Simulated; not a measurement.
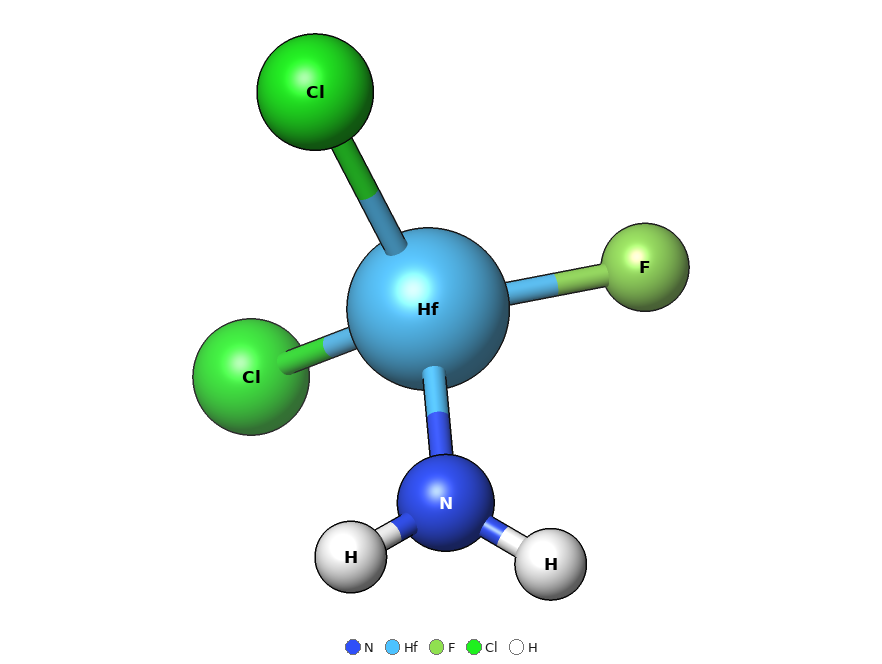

Charge 0, singlet. Computed geometry: PBE-D4/def2-SVP optimisation. No frequency run is at hand to confirm it as a minimum. Level of theory: RKS PBE-D4/def2-SVP, core potentials on Hf.

Computed properties:

The species is Cl₂FH₂HfN (`[NH2][Hf]([F])([Cl])[Cl]`).
- dipole moment: 2.91 D
- dispersion correction: −16.2 kJ/mol

Run time: a run of the calculation behind this (7 atoms in its input) needed 40 s of wall time on 4 threads of Intel Xeon Platinum 8259CL. The host was shared, so the time is rough. The program was a development build.
